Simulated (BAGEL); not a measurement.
**BHBrCl (SMILES ClBBr): HF/STO-3G (density fitting with qzvpp-jkfit)**

Aim: the vertical singlet–triplet gap of BHBrCl at HF/STO-3G (density fitting with qzvpp-jkfit), from 2 runs. 

Program for the calculation: BAGEL 1.2.2.

6 further runs of the same task are left out: 4 that didn't finish, 2 set aside as unsound or not needed.

### Step 1. The molecule

BHBrCl has 4 atoms, charge 0, and is taken as a singlet. As SMILES, `ClBBr`. The shape is that of a PBE0-D4/def2-TZVP optimisation.

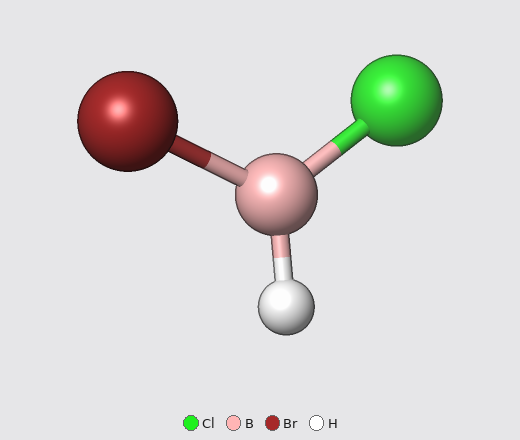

Viewed from a chosen angle; chlorine green, boron pink, bromine red, hydrogen white.

### Step 2. The energy at HF/STO-3G (density fitting with qzvpp-jkfit)

Contents of hf.json:

```json
{ "bagel" : [

{
  "title" : "molecule",
  "basis" : "sto-3g",
  "df_basis" : "qzvpp-jkfit",
  "angstrom" : "true",
  "geometry" : [
    { "atom" : "Cl", "xyz" : [      -1.581100,      -0.566000,       0.167500 ] },
    { "atom" : "B", "xyz" : [      -0.009700,       0.106300,      -0.098000 ] },
    { "atom" : "Br", "xyz" : [       1.529300,      -0.664800,       0.696100 ] },
    { "atom" : "H", "xyz" : [       0.116900,       1.064300,      -0.785900 ] }
  ]
},

{
  "title" : "hf",
  "charge" : 0
},

{
  "title" : "print",
  "file" : "orbitals.molden",
  "orbitals" : "true"
}

]}
```

Command:

```bash
$ BAGEL_NUM_THREADS=1 BAGEL hf.json > hf.out
```

Log:

```text
* using 1 threads per process

  ===============================================================
  ===============================================================

  *** Geometry ***

  { "atom" : "Cl", "xyz" : [     -2.987846,     -1.069585,      0.316529 ] },
  { "atom" : "B", "xyz" : [     -0.018330,      0.200878,     -0.185193 ] },
  { "atom" : "Br", "xyz" : [      2.889958,     -1.256290,      1.315438 ] },
  { "atom" : "H", "xyz" : [      0.220909,      2.011236,     -1.485136 ] },

  Number of auxiliary basis functions:      487

  Since a DF basis is specified, we compute 2- and 3-index integrals:
    o Being stored without compression. Storage requirement is 0.004 GB

  Number of basis functions:       33
  Number of electrons      :       58

    * METHOD: MOLECULE                             0.17

  *** RHF ***

  === Nuclear Repulsion ===
   187.2881011374

      * DIIS with orbital gradients will be used.

  === RHF iteration (sto-3g) ===
      0      -3024.18217258          0.01349796           0.03
      1      -3024.26276617          0.00437388           0.03
      2      -3024.27062585          0.00070894           0.03
      3      -3024.27097288          0.00007082           0.03
      4      -3024.27097697          0.00002677           0.03
      5      -3024.27097772          0.00000378           0.03
      6      -3024.27097773          0.00000032           0.03
      7      -3024.27097773          0.00000009           0.03
      8      -3024.27097773          0.00000002           0.03
      9      -3024.27097773          0.00000000           0.03
    * SCF iteration converged.

    * Permanent dipole moment:
           (   -0.254651,    -0.322187,     0.200254) a.u.

    * METHOD: HF                                   0.46

    * METHOD: PRINT                                0.00

  ===============================================================
```

Run time: 0.8 s. Hardware: 1 thread of Arm Neoverse V2, shared host.

### Step 3. The triplet at the same level

Contents of calc.json:

```json
{ "bagel": [

{
  "title": "molecule",
  "basis": "sto-3g",
  "df_basis": "qzvpp-jkfit",
  "angstrom": true,
  "geometry": [
    { "atom": "Cl", "xyz": [      -1.581100,      -0.566000,       0.167500 ] },
    { "atom": "B", "xyz": [      -0.009700,       0.106300,      -0.098000 ] },
    { "atom": "Br", "xyz": [       1.529300,      -0.664800,       0.696100 ] },
    { "atom": "H", "xyz": [       0.116900,       1.064300,      -0.785900 ] }
  ]
},

{
  "title": "uhf",
  "nopen": 2
},

{
  "title": "print",
  "file": "orbitals.molden",
  "orbitals": true
}

]}
```

Command:

```bash
$ BAGEL_NUM_THREADS=1 BAGEL calc.json > calc.out
```

Log:

```text
* using 1 threads per process

  ===============================================================
  ===============================================================

  *** Geometry ***

  { "atom" : "Cl", "xyz" : [     -2.987846,     -1.069585,      0.316529 ] },
  { "atom" : "B", "xyz" : [     -0.018330,      0.200878,     -0.185193 ] },
  { "atom" : "Br", "xyz" : [      2.889958,     -1.256290,      1.315438 ] },
  { "atom" : "H", "xyz" : [      0.220909,      2.011236,     -1.485136 ] },

  Number of auxiliary basis functions:      487

  Since a DF basis is specified, we compute 2- and 3-index integrals:
    o Being stored without compression. Storage requirement is 0.004 GB

  Number of basis functions:       33
  Number of electrons      :       58

    * METHOD: MOLECULE                             0.16

  *** Open-shell HF ***

  === Nuclear Repulsion ===
   187.2881011374

      * DIIS with orbital gradients will be used.

  === UHF iteration (sto-3g) ===
      0      -3024.03440023          0.01287304           0.06
      1      -3024.06352386          0.00378954           0.06
      2      -3024.06767112          0.00198718           0.06
      3      -3024.07029663          0.00122829           0.06
      4      -3024.07196337          0.00075162           0.06
      5      -3024.07287536          0.00048520           0.06
      6      -3024.07332761          0.00027587           0.06
      7      -3024.07342510          0.00014754           0.06
      8      -3024.07344445          0.00005817           0.06
      9      -3024.07344646          0.00000820           0.06
     10      -3024.07344699          0.00000226           0.06
     11      -3024.07344703          0.00000083           0.06
     12      -3024.07344704          0.00000024           0.06
     13      -3024.07344704          0.00000006           0.06
     14      -3024.07344704          0.00000003           0.06
     15      -3024.07344704          0.00000001           0.06
     16      -3024.07344704          0.00000000           0.06
    * SCF iteration converged.

    * S^2 (UHF) is 2.0096

    * Permanent dipole moment:
           (   -2.102718,     0.397042,    -0.600864) a.u.

    * METHOD: UHF                                  1.19

    * METHOD: PRINT                                0.00

  ===============================================================
```

Run time: 1.5 s. Hardware: 1 thread of Arm Neoverse V2, shared host.

### Step 4. Outcome

At HF/STO-3G (density fitting with qzvpp-jkfit):

| quantity | value |
| --- | --- |
| singlet: total energy | -3024.27098 Eh |
| singlet: dipole moment | 1.16 D |
| singlet: HOMO energy | -9.32 eV |
| singlet: LUMO energy | 5.25 eV |
| singlet: HOMO–LUMO gap | 14.57 eV |
| triplet: total energy | -3024.07345 Eh |
| triplet: dipole moment | 5.65 D |
| triplet: ⟨S²⟩ | 2.010 |
| vertical energy of the triplet above the singlet | 5.375 eV |

In words: At this shape the triplet lies 5.38 eV (519 kJ/mol) above the singlet. In a minimal basis such a difference can be off by several eV, whatever the method.
